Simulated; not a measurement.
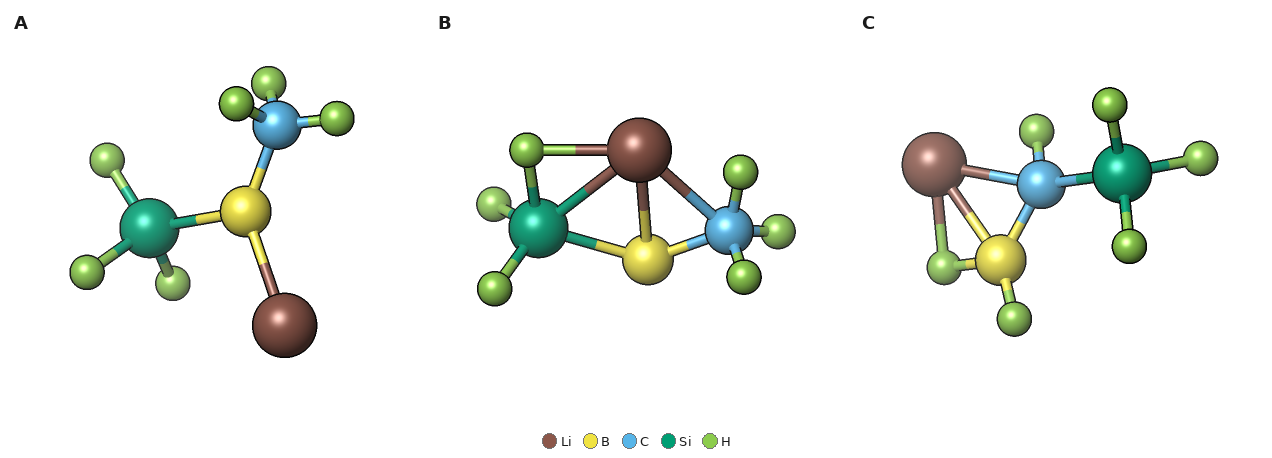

3 stationary structures of one formula. Geometries: PBE0-D4/def2-TZVP. Electronic energies: RHF-CCSD(T) (frozen core)/def2-TZVPP, without zero-point energy. No frequency run is at hand to confirm each as a minimum. Each is one conformer, not always the lowest.

Which structure is the most stable?

Answer. C is lowest; A lies 42.9 kcal/mol above it, B lies 67.6 kcal/mol above it.

Timing: 3 timed runs behind this (CCSD(T)/def2-TZVPP; inputs of 10 atoms) took 47 to 70 s of wall time each, on 2 threads of Arm Neoverse V2. The hosts were shared, so the times are rough. The program was a development build.
